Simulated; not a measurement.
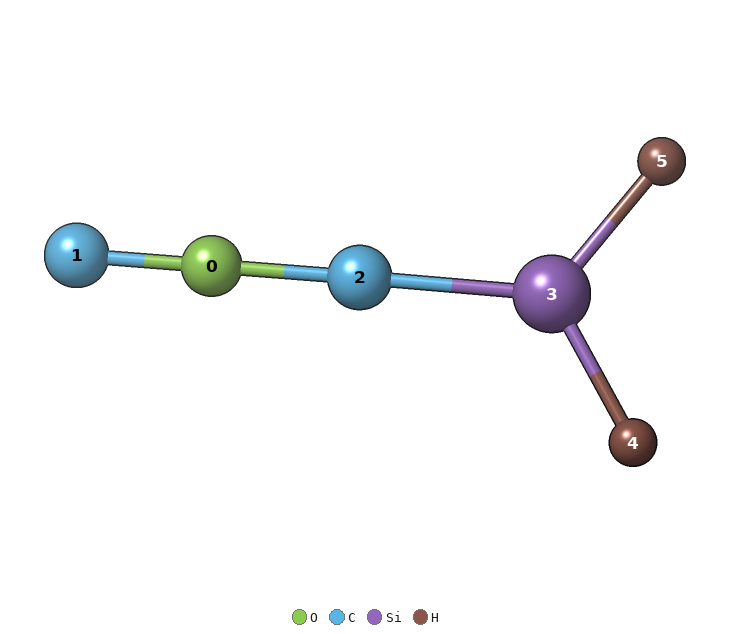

The picture shows the input geometry. Atoms are numbered from 0, in the order of the input.

Input:

```yaml
crystal:
  periodic: [false, false, false]
  atoms:
    - {symbol: O, position_ang: [0.983301, -1.439449, 0.251629]}
    - {symbol: C, position_ang: [1.632099, -2.392403, 0.413587]}
    - {symbol: C, position_ang: [0.270918, -0.394323, 0.075031]}
    - {symbol: Si, position_ang: [-0.655121, 0.959621, -0.166827]}
    - {symbol: H, position_ang: [-0.731076, 1.688855, -1.451903]}
    - {symbol: H, position_ang: [-1.500132, 1.577699, 0.878482]}
basis:
  gaussian: {orbitals: def2-SVP}
hamiltonian: {xc: pbe, dispersion: d4}
relax: {f_tol: 0.03, max_steps: 250}
```

Command:

```sh
dft run in.yaml --threads 2 --pin off --events-out ev --progress --plain --max-ram 4352MiB
```

Result (its end):

```
mean field -12009.95370920 eV, -441.3576581742 hartree, gradient 1.9e-5 eV, S^2 0.000000; 1 other end points of the search recorded, 0 dependent functions left out
the calculation of the forces begins
reference -12009.95373664 eV, -441.3576591826 hartree; 18, 18 occupied and 52, 52 virtual orbitals, 771 factors
Total energy: -12010.07272563 eV, -441.3620319471 hartree
Atom 0 at     0.905631    -1.311508     0.197283 Å, force    -0.004721     0.003874     0.000971 eV/Å
Atom 1 at     1.680287    -2.157133    -0.136463 Å, force     0.004081    -0.003211    -0.001760 eV/Å
Atom 2 at     0.023449    -0.469996     0.796298 Å, force    -0.001694     0.002489    -0.000603 eV/Å
Atom 3 at    -0.636879     0.884033    -0.069676 Å, force     0.005892    -0.006044    -0.000494 eV/Å
Atom 4 at    -0.380420     1.326747    -1.488602 Å, force    -0.001234     0.000266     0.001435 eV/Å
Atom 5 at    -1.592079     1.727856     0.701160 Å, force    -0.002324     0.002626     0.000451 eV/Å
Dipole moment:    -0.137231     0.340135    -0.286450 e Å
```

The run behind this (6 atoms in its input) took 15 s of wall time on 2 threads of Arm Neoverse V1. The host was shared, so the time is rough. The program was a development build.
